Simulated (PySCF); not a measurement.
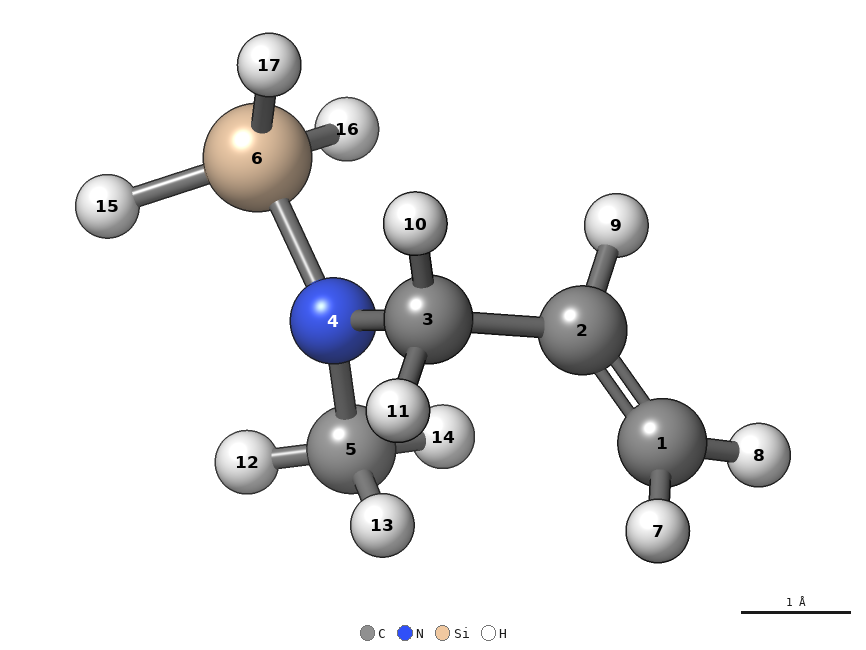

Numbered structure. Geometry: a frame of a GFN2-xTB molecular-dynamics simulation, not a minimum.

Give the bond lengths.

```
   bond  length (Å)   order
  C1–C2       1.278  double
  C1–H7       1.071  single
  C1–H8       1.082  single
  C2–C3       1.510  single
  C2–H9       1.185  single
  C3–N4       1.456  single
 C3–H10       1.051  single
 C3–H11       1.085  single
  N4–C5       1.459  single
 N4–Si6       1.762  single
 C5–H12       1.037  single
 C5–H13       1.084  single
 C5–H14       1.101  single
Si6–H15       1.498  single
Si6–H16       1.568  single
Si6–H17       1.417  single
```

The PBE0/pcSseg-1 NMR shielding run behind this (17 atoms in its input) took 47 s on one thread (processor not recorded).
